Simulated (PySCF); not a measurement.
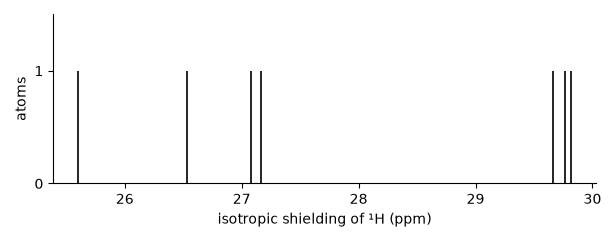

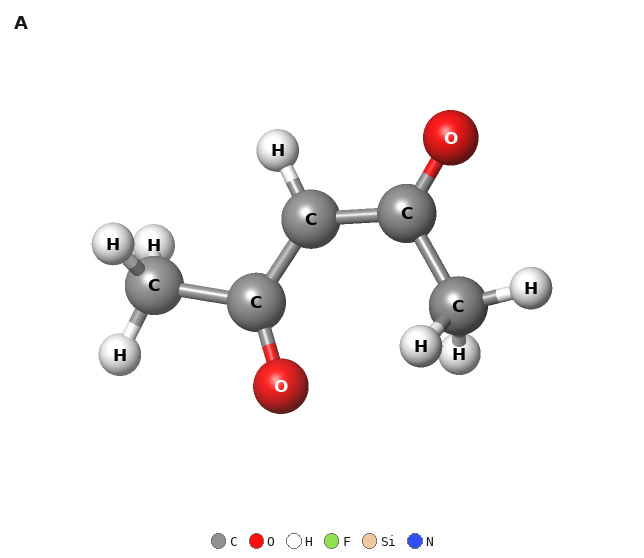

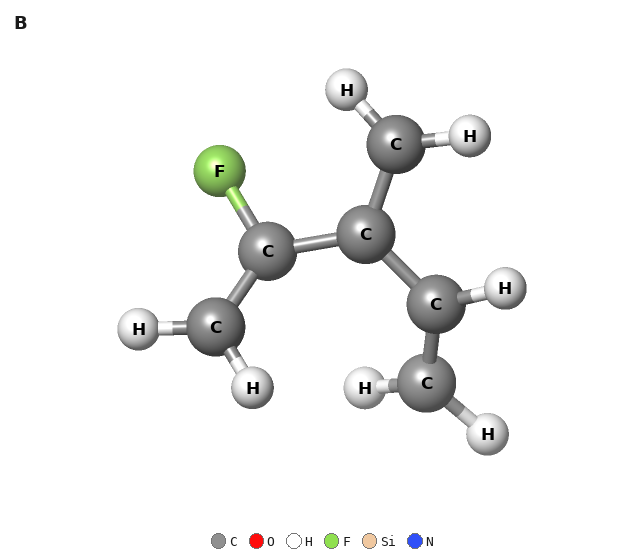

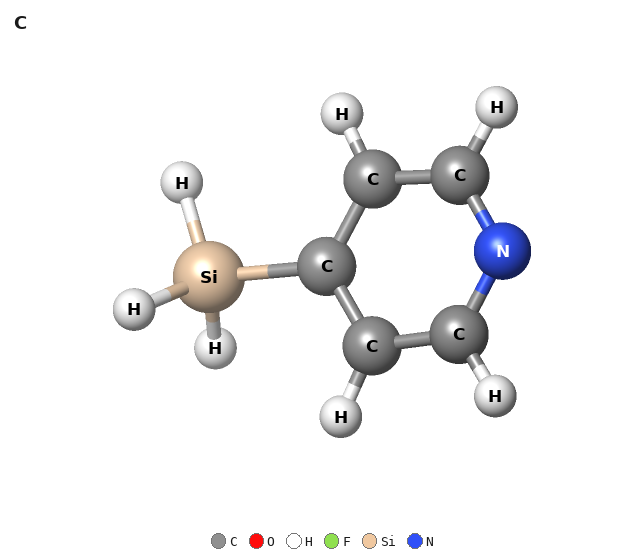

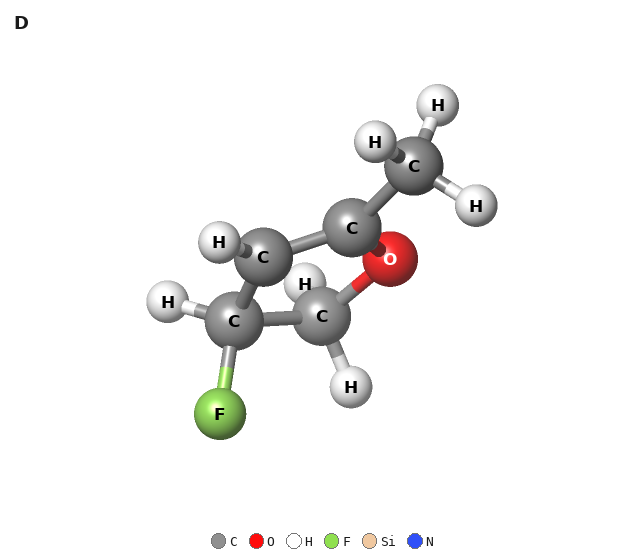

The sticks are computed shieldings of one of the molecules, for one fixed geometry (GFN2-xTB) with near-equal lines merged to their mean. Low shielding means a high chemical shift. Method: GIAO PBE0/pcSseg-1 NMR shielding, non-relativistic, gas phase (PySCF 2.14.0).

### Match the spectrum to a structure.

D, `CC1=C[C@H](F)CO1`. Its 7 H atoms give lines at 25.60, 26.53, 27.08, 27.16, 29.66, 29.76, 29.82 ppm.

Timing: 4 timed runs behind this (PBE0/pcSseg-1 NMR shielding; inputs of 14 atoms) took 11 to 16 s of wall time each, on one thread (processor not recorded).
